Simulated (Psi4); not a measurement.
# MP2/cc-pVDZ run of SiCNClF2 (SMILES N#C[Si](F)(F)Cl)

Aim: the energy change on altering one bond length of SiCNClF2 at MP2/cc-pVDZ, from 2 runs. 

Program for the calculation: Psi4 1.11.

1 further run of the same task is left out (set aside as unsound or not needed).

### 1 The system as given

The species is SiCNClF2 (6 atoms), meant as a singlet with charge 0. SMILES: `N#C[Si](F)(F)Cl`. The coordinates come from a PBE0-D4/def2-TZVP relaxation.

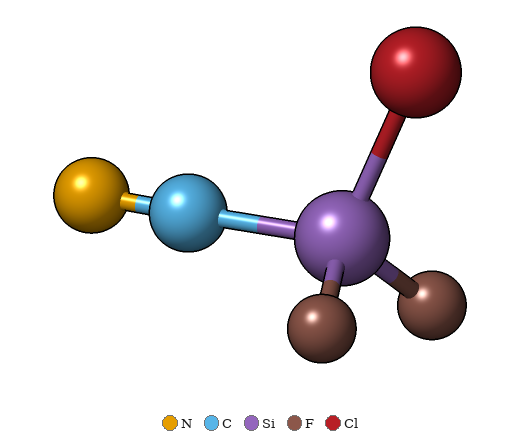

The structure, seen from a chosen angle (nitrogen amber, carbon blue, silicon purple, fluorine brown, chlorine red).

### 2 A single-point energy at MP2/cc-pVDZ

The input, job.py:

```python
import psi4

psi4.set_memory(1600000000)
psi4.set_num_threads(1)
psi4.set_output_file('psi4.out', False)

mol = psi4.geometry("""
0 1
N      1.925400    -1.092200     1.077400
C      1.030100    -0.609300     0.540000
Si    -0.394400     0.176700    -0.290300
F     -1.487900    -0.920300    -0.527700
F      0.087600     0.719200    -1.679000
Cl    -1.118900     1.661900     0.833400
symmetry c1
""")

psi4.set_options({
    'basis': 'cc-pVDZ',
    'puream': True,
    'e_convergence': 1e-09,
    'd_convergence': 1e-08,
    'scf_type': 'pk',
    'num_frozen_docc': 14,
    'mp2_type': 'conv',
})

energy_value = psi4.energy('mp2', molecule=mol)
print(f'mp2 energy: {energy_value:.10f} Eh')
```

Launch:

```sh
python job.py
```

psi4.out:

```text
[...]
  Running in c1 symmetry.
[...]
  Nuclear repulsion =  351.977762816507550
[...]
  Multiplicity = 1
[...]
  Nalpha       = 31
  Nbeta        = 31
[...]
    Number of basis functions: 92
[...]
   @RHF iter   1: -1039.70843872452156   -1.03069e+00   5.23543e-03 ADIIS/DIIS
[...]
   @RHF iter  13: -1039.81134173958935   -6.59384e-12   5.46345e-09 DIIS
[...]
    Orbital Energies [Eh]
    ---------------------
    Doubly Occupied:
       1A   -104.880720     2A    -68.982218     3A    -26.353566
       4A    -26.353525     5A    -15.631704     6A    -11.296394
       7A    -10.610538     8A     -8.077674     9A     -8.074797
      10A     -8.074782    11A     -6.317413    12A     -4.426382
      13A     -4.425524    14A     -4.424148    15A     -1.671049
      16A     -1.649728    17A     -1.260566    18A     -1.163350
      19A     -0.871613    20A     -0.782222    21A     -0.769456
      22A     -0.745214    23A     -0.712695    24A     -0.702279
      25A     -0.693730    26A     -0.617695    27A     -0.583350
      28A     -0.534780    29A     -0.528116    30A     -0.512194
      31A     -0.505017
[...]
  @RHF Final Energy: -1039.81134173958935
   => Energetics <=
    Nuclear Repulsion Energy =            351.9777628165075498
    One-Electron Energy =               -2139.1133315583865624
    Two-Electron Energy =                 747.3242270022897173
    Total Energy =                      -1039.8113417395893521
[...]
 Multipole Moments:
 ------------------------------------------------------------------------------------
     Multipole            Electronic (a.u.)      Nuclear  (a.u.)        Total (a.u.)
 ------------------------------------------------------------------------------------
 L = 1.  Multiply by 2.5417464519 to convert [e a0] to [Debye]
 Dipole X            :         -2.0617358            1.5101730           -0.5515628
 Dipole Y            :          0.9926378           -0.5214814            0.4711564
 Dipole Z            :         -1.4083773            1.3238881           -0.0844892
 Magnitude           :                                                    0.7303070
[...]
	SCS-MP2 Total Energy (a.u.)        : -1040.64492802830887
	SOS-MP2 Total Energy (a.u.)        : -1040.62856611440088
	SCSN-MP2 Total Energy (a.u.)       : -1040.22965146802335
[...]
	SOS-PI-MP2 Total Energy (a.u.)     : -1040.69142952784796
[...]
	MP2 Total Energy (a.u.)            : -1040.67765185612461
[...]
```

Standard output:

```text
mp2 energy: -1040.6776518561 Eh
```

It took 26 s on 1 thread of Intel Xeon 6975P-C (Granite Rapids), shared host; peak memory 0.53 GiB.

### 3 The distorted shape, same level

The input, cclf2nsi.dat:

```
memory 1600 mb

molecule m {
  0 1
  N      1.539796    -1.526205     2.188372
  C      0.644496    -1.043305     1.650972
  Si    -0.780004    -0.257305     0.820672
  F     -1.873504    -1.354305     0.583272
  F      0.087600     0.719200    -1.679000
  Cl    -1.504504     1.227895     1.944372
  units angstrom
  symmetry c1
}

set {
  puream true
  e_convergence 1e-09
  d_convergence 1e-08
  scf_type pk
  num_frozen_docc 14
  mp2_type conv
}

E, wfn = energy('mp2/cc-pVDZ', return_wfn=True)
```

Launch:

```sh
psi4 -i cclf2nsi.dat -o cclf2nsi.out -n 1
```

cclf2nsi.out:

```text
[...]
  Running in c1 symmetry.
[...]
  Nuclear repulsion =  316.171380276584557
[...]
  Multiplicity = 1
[...]
  Nalpha       = 31
  Nbeta        = 31
[...]
    Number of basis functions: 92
[...]
   @RHF iter   1: -1039.36083160746011   -1.28292e+00   7.14672e-03 ADIIS/DIIS
[...]
   @RHF iter  15: -1039.58172042829551   -1.84173e-11   8.52505e-09 DIIS
[...]
    Orbital Energies [Eh]
    ---------------------
    Doubly Occupied:
       1A   -104.933134     2A    -69.060563     3A    -26.406411
       4A    -26.174573     5A    -15.674454     6A    -11.340208
       7A    -10.661618     8A     -8.128712     9A     -8.125620
      10A     -8.125513    11A     -6.388508    12A     -4.496961
      13A     -4.495504    14A     -4.494850    15A     -1.708264
      16A     -1.389153    17A     -1.298615    18A     -1.208049
      19A     -0.897533    20A     -0.806037    21A     -0.771192
      22A     -0.761636    23A     -0.669755    24A     -0.624947
      25A     -0.581337    26A     -0.572987    27A     -0.548998
      28A     -0.543133    29A     -0.501462    30A     -0.501223
      31A     -0.436574
[...]
  @RHF Final Energy: -1039.58172042829551
   => Energetics <=
    Nuclear Repulsion Energy =            316.1713802765845571
    One-Electron Energy =               -2066.8511523616857630
    Two-Electron Energy =                 711.0980516568055236
    Total Energy =                      -1039.5817204282957391
[...]
 Multipole Moments:
 ------------------------------------------------------------------------------------
     Multipole            Electronic (a.u.)      Nuclear  (a.u.)        Total (a.u.)
 ------------------------------------------------------------------------------------
 L = 1.  Multiply by 2.5417464519 to convert [e a0] to [Debye]
 Dipole X            :         -2.3848385            1.3070290           -1.0778095
 Dipole Y            :          0.5791691           -0.7501240           -0.1709549
 Dipole Z            :          0.0280337            1.9091705            1.9372042
 Magnitude           :                                                    2.2234340
[...]
	SCS-MP2 Total Energy (a.u.)        : -1040.45082723946234
	SOS-MP2 Total Energy (a.u.)        : -1040.43567734599515
	SCSN-MP2 Total Energy (a.u.)       : -1040.00854975237712
[...]
	SOS-PI-MP2 Total Energy (a.u.)     : -1040.50136633966417
[...]
	MP2 Total Energy (a.u.)            : -1040.48112702639742
[...]
```

It took 22 s on 1 thread of Intel Xeon 6975P-C (Granite Rapids), shared host; peak memory 0.48 GiB.

### 4 Summary of results

Level: MP2/cc-pVDZ, 14 core orbitals frozen.

| quantity | value |
| --- | --- |
| first shape: total energy | -1040.67765 Eh |
| first shape: HOMO energy (Hartree–Fock orbitals) | -13.74 eV |
| first shape: LUMO energy (Hartree–Fock orbitals) | 2.67 eV |
| first shape: HOMO–LUMO gap (Hartree–Fock orbitals) | 16.41 eV |
| first shape: correlation energy (14 core orbitals frozen) | -866.3 mEh |
| distorted shape: total energy | -1040.48113 Eh |
| distorted shape: HOMO energy (Hartree–Fock orbitals) | -11.88 eV |
| distorted shape: LUMO energy (Hartree–Fock orbitals) | -1.79 eV |
| distorted shape: HOMO–LUMO gap (Hartree–Fock orbitals) | 10.09 eV |
| distorted shape: correlation energy (14 core orbitals frozen) | -899.4 mEh |
| energy change with the Si3–F5 bond stretched from 1.567 to 2.820 Å | 5.348 eV |

In words: One bond (distorted shape) is far stretched, which a spin-restricted single reference describes badly; perturbation theory on it can break down and give far too much correlation. With the Si3–F5 bond stretched from 1.567 to 2.820 Å the energy rises by 5.35 eV (123 kcal/mol). The first shape isn't relaxed at this level, so the change isn't measured from a minimum. A restricted reference can't describe the breaking bond well at this length.
